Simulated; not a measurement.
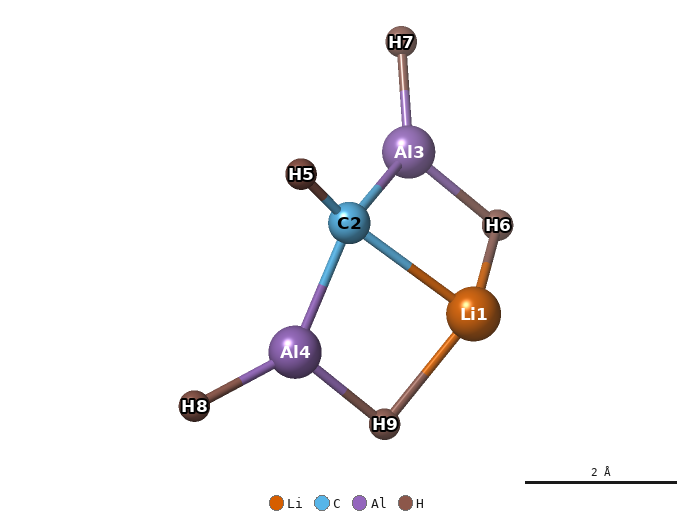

Orthographic view with a scale bar. The geometry was computed by an optimisation with PBE0-D4/def2-TZVP. No frequency run is at hand to confirm it as a minimum.

Write Cartesian coordinates in Å in the frame of the picture: x to the right, y up, z towards the viewer, origin at the mean of the atomic positions.

```xyz
9
CH5Al2Li
Li   1.41  -0.76   0.09
C   -0.24   0.45   0.67
Al   0.55   1.40  -0.74
Al  -0.96  -1.27   0.52
H   -0.88   1.10   1.28
H    1.73   0.42  -1.35
H    0.45   2.86  -1.32
H   -2.30  -1.98   0.96
H    0.23  -2.22  -0.11
```

Time and hardware: the PBE0-D4/def2-TZVP run behind this (9 atoms in its input) needed 49 s of wall time on 2 threads of Arm Neoverse V2. The host was shared, so the time is rough. The program was a development build.
